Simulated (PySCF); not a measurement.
## Electronic structure of C3H9ClOSi2 in real space

Input

```
{"job": {"kind": "uv", "xc": "B3LYP", "basis": "def2-SVPD", "nstates": 8, "ntriplets": 3}, "charge": 0, "multiplicity": 1}
C     -3.059886     0.789052    -0.264009
C     -2.233285    -0.199518     0.032184
C     -0.979097    -0.031837     0.789644
Cl    -0.857102    -1.302005     2.061385
Si     0.578725    -0.263662    -0.321517
Si     2.478771    -0.144942     0.970904
O      3.581748     0.023623    -0.217146
H     -3.940020     0.634214    -0.863123
H     -2.880345     1.796177     0.075179
H     -2.430919    -1.204537    -0.313814
H     -0.970669     0.921654     1.318302
H      0.368813    -1.554382    -0.995027
H      0.427565     0.758074    -1.373576
H      2.817327    -1.323831     1.778369
H      2.575416     1.002061     1.888294
H      4.515358     0.108804    -0.042492
```

Command:

```sh
OMP_NUM_THREADS=1 python probes_run.py task.json out
```

Geometry: GFN2-xTB.

Method: B3LYP/def2-SVPD, SCF density, gas phase (PySCF 2.14.0).

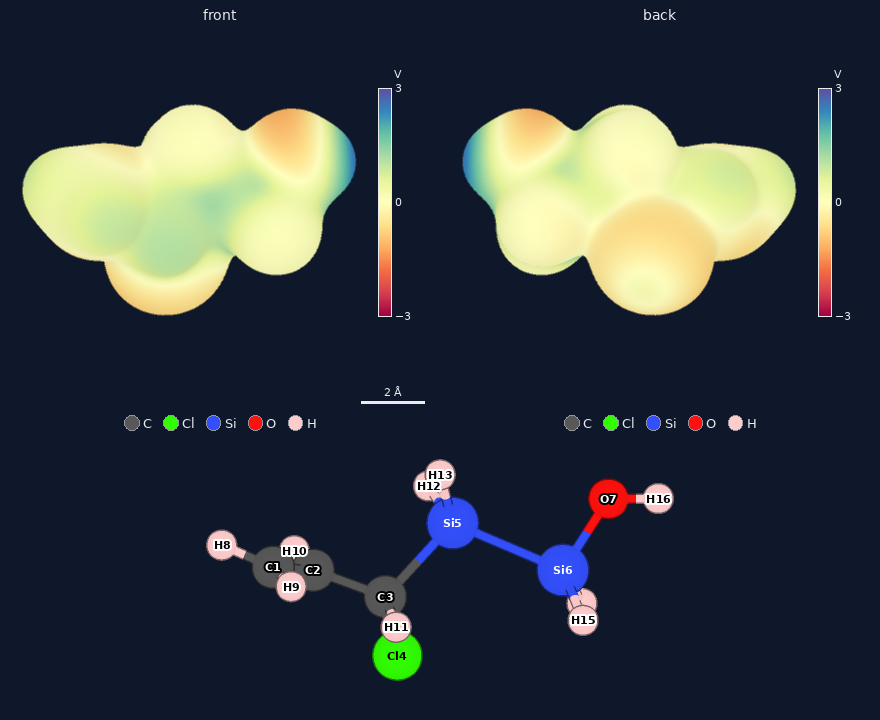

Figure 1. The molecular electrostatic potential painted on the density surface at 0.002 e/bohr³, seen from the front and from behind; the colour scale runs from red (negative) to blue (positive). The bare structure is drawn below in the same view.

Which sites attract a positive test charge, and which a negative one?

Answer. A positive charge is drawn to the negative regions and a negative charge to the positive ones. The most negative region (about −1.1 V, or −25 kcal/mol for a unit charge) lies over O7, the most positive (about +2.6 V, or +60 kcal/mol for a unit charge) over H16. Cl4 shows a σ-hole: about +0.2 V at the tip opposite its bond, against about −0.4 V, or −9 kcal/mol for a unit charge on its flanks. O7 is a likely acceptor of a hydrogen bond.

How polar is the molecule by this calculation?

Answer. Its dipole moment is 1.66 D.

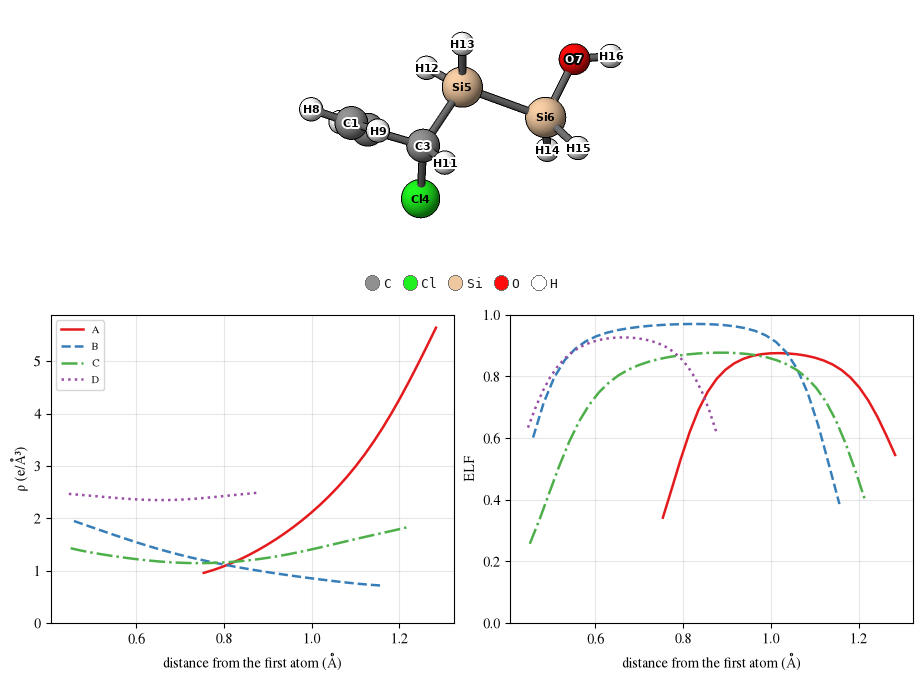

Figure 2. Total electron density and ELF along straight lines between neighbouring atoms. The curves leave out the atomic cores. The structure is drawn too.

Which curve belongs to which contact (C–C, C–Cl, C–Si and Si–O)? The first atom named is at distance zero.

Answer. Curve A: Si–O (1.63 Å): the density is about 1.1 e/Å³ at the midpoint; the ELF peaks at about 0.90 between the atoms (a polar covalent bond). Curve B: C–Si (1.93 Å): the density is about 0.89 e/Å³ at the midpoint; the ELF peaks at about 1 between the atoms, as expected for a covalent bond. Curve C: C–Cl (1.80 Å): the density is about 1.2 e/Å³ at the midpoint; the ELF peaks at about 0.90 between the atoms; a covalent bond. Curve D: C–C (1.32 Å): ρ at the midpoint is about 2.3 e/Å³; the ELF peaks at about 0.95 between the atoms: a multiple bond.

The TDDFT B3LYP/def2-SVPD run behind this (16 atoms in its input) needed 59 s (wall time) on one thread of Arm Neoverse V1, with a peak memory of 0.89 GiB. The host was shared with other jobs.
